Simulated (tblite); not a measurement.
**Geometry relaxation, with input and output: Si2NH7**

Si2NH7, SMILES [SiH3]N[SiH3], computed with GFN2-xTB geometry optimisation, gas phase (tblite 0.8.0).

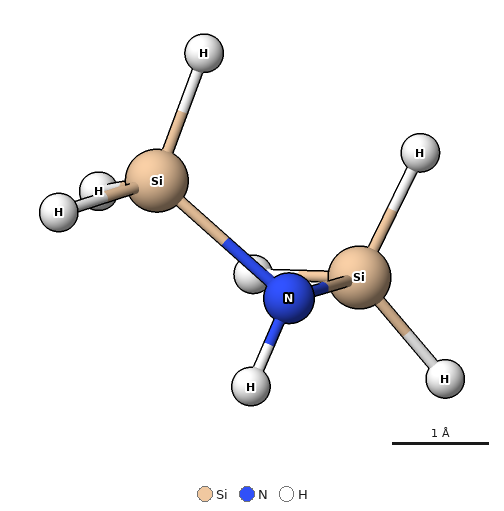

*The starting structure (ball-and-stick view, seen at a tilt).*

Bond lengths as drawn: H–N 1.02 Å, H–Si 1.42 to 1.47 Å and N–Si 1.84 to 1.86 Å.

### The input
```
{"job": {"xc": "GFN2-xTB", "basis": "xTB", "kind": "relax"}, "charge": 0, "multiplicity": 1}
Si    -0.101100     0.826000    -0.945400
N     -1.874200     1.004700    -0.472200
Si    -1.794700     0.593400     1.339700
H      0.650000     1.503900     0.088300
H      0.107500     1.385500    -2.234300
H      0.153100    -0.608600    -0.882200
H     -2.221800     1.958900    -0.571500
H     -1.634900    -0.817200     1.538900
H     -2.955100     1.149600     2.041000
H     -0.624600     1.242200     1.877300
```

The first line tells a small driver script what to run in tblite; the rest is the geometry in Å.

Launched with:
```bash
OMP_NUM_THREADS=1 python <driver script> task.json out
```

### The program's output
```
step      E/eV     max force
  0    -271.23304    2.761
  1    -271.42577    1.689
  2    -271.52421    0.947
  3    -271.55054    0.713
  4    -271.65186    0.585
  5    -271.69800    0.709
  6    -271.75039    0.766
  7    -271.79095    0.776
  8    -271.82606    0.401
  9    -271.84571    0.484
 10    -271.87119    0.595
 11    -271.89431    0.576
 12    -271.91400    0.370
 13    -271.92576    0.365
 14    -271.93395    0.375
 15    -271.94528    0.289
 16    -271.95661    0.315
 17    -271.96068    0.460
 18    -271.96335    0.166
 19    -271.96592    0.106
 20    -271.96785    0.112
 21    -271.97064    0.115
 22    -271.97155    0.081
 23    -271.97205    0.049
 24    -271.97230    0.051
 25    -271.97281    0.063
 26    -271.97337    0.083
 27    -271.97405    0.074
 28    -271.97457    0.070
 29    -271.97487    0.061
 30    -271.97502    0.048
 31    -271.97514    0.046
 32    -271.97531    0.045
 33    -271.97560    0.064
 34    -271.97602    0.081
 35    -271.97638    0.067
 36    -271.97658    0.042
 37    -271.97665    0.024
 38    -271.97670    0.022
 39    -271.97678    0.036
 40    -271.97688    0.033
 41    -271.97694    0.023
 42    -271.97695    0.012
 43    -271.97696    0.008
 44    -271.97697    0.012
 45    -271.97698    0.012
 46    -271.97699    0.010
 47    -271.97699    0.006
 48    -271.97699    0.005
 49    -271.97700    0.007
 50    -271.97701    0.010
 51    -271.97702    0.015
 52    -271.97704    0.017
 53    -271.97707    0.013
 54    -271.97708    0.012
 55    -271.97710    0.014
 56    -271.97713    0.017
 57    -271.97720    0.035
 58    -271.97735    0.066
 59    -271.97761    0.083
 60    -271.97803    0.068
 61    -271.97838    0.109
 62    -271.97807    0.165
 63    -271.97879    0.048
 64    -271.97895    0.044
 65    -271.97964    0.090
 66    -271.98012    0.083
 67    -271.98086    0.092
 68    -271.98144    0.087
 69    -271.98154    0.027
 70    -271.98156    0.026
 71    -271.98158    0.009
 72    -271.98159    0.007
 73    -271.98159    0.004
```

### Trajectory as extended XYZ (Å, eV, eV/Å), 12 frames, from step=0 to step=73
```
10
Properties=species:S:1:pos:R:3:forces:R:3 step=0 energy=-271.23304
Si   -0.1011    0.8260   -0.9454   -1.9950  -0.2280   0.5670
N    -1.8742    1.0047   -0.4722    1.9830  -0.3770   1.8840
Si   -1.7947    0.5934    1.3397   -0.8730   0.8090  -1.5590
H     0.6500    1.5039    0.0883    0.5510   0.2270  -0.0570
H     0.1075    1.3855   -2.2343    0.0410   0.3330  -0.7230
H     0.1531   -0.6086   -0.8822    0.0010   0.0090  -0.0740
H    -2.2218    1.9589   -0.5715    0.1190  -0.4330  -0.1610
H    -1.6349   -0.8172    1.5389   -0.0760  -0.4970  -0.1230
H    -2.9551    1.1496    2.0410   -0.0410  -0.0780  -0.2240
H    -0.6246    1.2422    1.8773    0.2900   0.2330   0.4720
10
Properties=species:S:1:pos:R:3:forces:R:3 step=6 energy=-271.75039
Si   -0.1124    0.8345   -0.9594    0.0690  -0.0040   0.0900
N    -1.6657    1.0470   -0.2358   -0.3060   0.3200  -0.6250
Si   -1.8144    0.6256    1.4329   -0.1550   0.0980  -0.3440
H     0.7846    1.5158   -0.0462    0.5220   0.1400   0.0500
H     0.0210    1.4163   -2.2818   -0.2170   0.0470  -0.1530
H     0.1213   -0.5941   -0.9156    0.1020  -0.2520  -0.1150
H    -2.2155    1.7982   -0.6323   -0.0400  -0.2650   0.2590
H    -1.7006   -0.8172    1.4463   -0.0570  -0.2730   0.1490
H    -3.0542    1.1581    1.9523   -0.2520   0.0540   0.0440
H    -0.6599    1.2543    2.0193    0.3350   0.1350   0.6460
10
Properties=species:S:1:pos:R:3:forces:R:3 step=13 energy=-271.92576
Si   -0.0345    0.8542   -0.9663   -0.0970   0.0400   0.0050
N    -1.5674    1.1141   -0.2009   -0.0870   0.2050   0.0200
Si   -1.8134    0.6663    1.4496   -0.0440  -0.0520   0.0660
H     1.0312    1.5221   -0.1909   -0.1080  -0.1370  -0.1330
H    -0.1360    1.4229   -2.3053   -0.0130   0.0230  -0.0590
H     0.1477   -0.6032   -0.9919    0.1150   0.1180  -0.0170
H    -2.2816    1.6814   -0.6376    0.3380  -0.1350   0.0280
H    -1.7789   -0.7924    1.4686    0.0300  -0.1190   0.1230
H    -3.1225    1.1531    1.8682   -0.0540   0.0830  -0.0290
H    -0.7403    1.2199    2.2859   -0.0800  -0.0280  -0.0040
10
Properties=species:S:1:pos:R:3:forces:R:3 step=19 energy=-271.96592
Si   -0.0226    0.8774   -0.9903    0.0480  -0.0570  -0.0460
N    -1.4772    1.1975   -0.1122    0.0870   0.0600   0.0030
Si   -1.8360    0.6670    1.4948   -0.0200  -0.0260  -0.0140
H     1.1287    1.4869   -0.3236   -0.0370   0.0550   0.0360
H    -0.2271    1.4329   -2.3258   -0.0100   0.0240  -0.0210
H     0.1895   -0.5695   -1.0413    0.0360  -0.0680  -0.0500
H    -2.2335    1.5829   -0.6497   -0.0360   0.0330   0.0600
H    -1.8194   -0.7978    1.5061   -0.0010  -0.0420   0.0920
H    -3.1720    1.1724    1.8000   -0.0250   0.0350   0.0080
H    -0.8263    1.1889    2.4217   -0.0410  -0.0130  -0.0680
10
Properties=species:S:1:pos:R:3:forces:R:3 step=26 energy=-271.97337
Si   -0.0175    0.8691   -0.9993    0.0280   0.0180  -0.0560
N    -1.4572    1.2118   -0.1001    0.0010  -0.0290  -0.0470
Si   -1.8443    0.6586    1.4933   -0.0170   0.0040  -0.0080
H     1.1199    1.4980   -0.3225   -0.0330  -0.0050  -0.0070
H    -0.2352    1.4365   -2.3348    0.0090  -0.0310   0.0770
H     0.2085   -0.5801   -1.0699   -0.0030   0.0360  -0.0250
H    -2.2236    1.5858   -0.6338    0.0130   0.0010   0.0260
H    -1.8293   -0.8065    1.5447   -0.0230  -0.0170   0.0190
H    -3.1775    1.1808    1.7886   -0.0130   0.0030  -0.0080
H    -0.8396    1.1845    2.4135    0.0370   0.0200   0.0300
10
Properties=species:S:1:pos:R:3:forces:R:3 step=33 energy=-271.97560
Si   -0.0127    0.8681   -1.0047   -0.0020   0.0240  -0.0330
N    -1.4540    1.1881   -0.1033   -0.0630  -0.0050  -0.0110
Si   -1.8436    0.6574    1.4969   -0.0400  -0.0150   0.0310
H     1.1124    1.5038   -0.3211    0.0300   0.0130   0.0130
H    -0.2389    1.4379   -2.3320    0.0010   0.0240  -0.0090
H     0.2228   -0.5730   -1.1000    0.0160  -0.0530  -0.0010
H    -2.2149    1.5905   -0.6246    0.0290  -0.0150   0.0160
H    -1.8487   -0.8084    1.5751    0.0020   0.0160  -0.0030
H    -3.1801    1.1869    1.7751    0.0280   0.0060  -0.0020
H    -0.8380    1.1873    2.4183    0.0000   0.0050  -0.0020
10
Properties=species:S:1:pos:R:3:forces:R:3 step=39 energy=-271.97678
Si   -0.0130    0.8666   -1.0104   -0.0050  -0.0140   0.0230
N    -1.4680    1.1497   -0.1157    0.0270  -0.0170   0.0160
Si   -1.8470    0.6538    1.4992    0.0110   0.0070  -0.0090
H     1.1052    1.5056   -0.3124   -0.0010  -0.0010  -0.0120
H    -0.2339    1.4540   -2.3315   -0.0030   0.0110   0.0040
H     0.2384   -0.5742   -1.1132    0.0010   0.0070  -0.0030
H    -2.2116    1.5995   -0.6201   -0.0140   0.0020  -0.0110
H    -1.8560   -0.8092    1.5954    0.0010  -0.0020  -0.0040
H    -3.1746    1.2007    1.7770   -0.0050   0.0080   0.0050
H    -0.8353    1.1921    2.4112   -0.0100   0.0000  -0.0090
10
Properties=species:S:1:pos:R:3:forces:R:3 step=46 energy=-271.97699
Si   -0.0113    0.8650   -1.0102    0.0030   0.0010   0.0000
N    -1.4645    1.1458   -0.1128   -0.0040   0.0030  -0.0060
Si   -1.8490    0.6538    1.5014    0.0020   0.0010  -0.0020
H     1.1109    1.5057   -0.3207   -0.0020  -0.0030   0.0030
H    -0.2388    1.4606   -2.3270   -0.0010   0.0010   0.0010
H     0.2427   -0.5744   -1.1199   -0.0010   0.0020  -0.0010
H    -2.2092    1.5920   -0.6202    0.0040  -0.0080   0.0040
H    -1.8602   -0.8093    1.5981   -0.0020   0.0020   0.0010
H    -3.1756    1.2060    1.7754   -0.0020   0.0000   0.0030
H    -0.8407    1.1932    2.4154    0.0020   0.0000  -0.0020
10
Properties=species:S:1:pos:R:3:forces:R:3 step=53 energy=-271.97707
Si   -0.0095    0.8661   -1.0097   -0.0030  -0.0010  -0.0050
N    -1.4643    1.1432   -0.1142   -0.0030   0.0050   0.0050
Si   -1.8488    0.6548    1.5008   -0.0060   0.0000   0.0080
H     1.1108    1.5016   -0.3131    0.0000   0.0010  -0.0010
H    -0.2398    1.4678   -2.3235    0.0100   0.0000   0.0030
H     0.2435   -0.5728   -1.1260    0.0030  -0.0030  -0.0040
H    -2.2109    1.5809   -0.6254   -0.0130  -0.0020  -0.0030
H    -1.8659   -0.8080    1.6017    0.0040   0.0010   0.0010
H    -3.1741    1.2085    1.7804    0.0040   0.0030  -0.0070
H    -0.8368    1.1964    2.4089    0.0050  -0.0040   0.0030
10
Properties=species:S:1:pos:R:3:forces:R:3 step=59 energy=-271.97761
Si   -0.0094    0.8700   -1.0073   -0.0010  -0.0080   0.0490
N    -1.4650    1.1546   -0.1107   -0.0270   0.0050  -0.0440
Si   -1.8503    0.6634    1.5053    0.0640   0.0030  -0.0400
H     1.1116    1.4802   -0.2876   -0.0350  -0.0040  -0.0070
H    -0.2272    1.4986   -2.3094    0.0040   0.0070  -0.0130
H     0.2482   -0.5677   -1.1590   -0.0240   0.0270   0.0000
H    -2.2371    1.5160   -0.6479    0.0580  -0.0410   0.0420
H    -1.8821   -0.7991    1.6157   -0.0010  -0.0040   0.0030
H    -3.1692    1.2249    1.7892   -0.0190   0.0220   0.0060
H    -0.8152    1.1978    2.3913   -0.0180  -0.0070   0.0050
10
Properties=species:S:1:pos:R:3:forces:R:3 step=66 energy=-271.98012
Si   -0.0043    0.8803   -1.0060   -0.0240   0.0080   0.0590
N    -1.4736    1.1324   -0.1202    0.0320  -0.0260   0.0060
Si   -1.8477    0.6808    1.5108    0.0630   0.0120  -0.0530
H     1.0949    1.4341   -0.2149   -0.0340   0.0030  -0.0100
H    -0.1975    1.5889   -2.2703    0.0150   0.0090  -0.0200
H     0.2542   -0.5440   -1.2526   -0.0200   0.0010  -0.0020
H    -2.2736    1.3507   -0.6906   -0.0090  -0.0060  -0.0030
H    -1.9319   -0.7753    1.6660    0.0060  -0.0310   0.0040
H    -3.1450    1.2836    1.8105   -0.0170   0.0330  -0.0010
H    -0.7712    1.2070    2.3469   -0.0130  -0.0040   0.0200
10
Properties=species:S:1:pos:R:3:forces:R:3 step=73 energy=-271.98159
Si   -0.0051    0.8865   -1.0075   -0.0010   0.0000   0.0020
N    -1.4825    1.1041   -0.1302    0.0020   0.0000   0.0020
Si   -1.8417    0.6881    1.5123    0.0020   0.0010   0.0000
H     1.0714    1.4151   -0.1739    0.0010   0.0000   0.0020
H    -0.1682    1.6421   -2.2502   -0.0010  -0.0010  -0.0010
H     0.2499   -0.5283   -1.3071    0.0000  -0.0010  -0.0010
H    -2.2927    1.2566   -0.7084   -0.0030   0.0010  -0.0020
H    -1.9535   -0.7643    1.6982    0.0020  -0.0020  -0.0010
H    -3.1217    1.3308    1.8128   -0.0010   0.0020  -0.0010
H    -0.7516    1.2078    2.3338    0.0000   0.0000   0.0000
```

### Results in brief

```csv
quantity,value
outcome,converged
total energy,−271.9816 eV
hardware,"1 CPU thread, shared host"
peak memory,0.17 GiB
```

Run time: the GFN2-xTB geometry optimisation behind this (10 atoms in its input) took 0.41 s on one thread of Arm Neoverse N1. The machine was shared, so the time is rough.
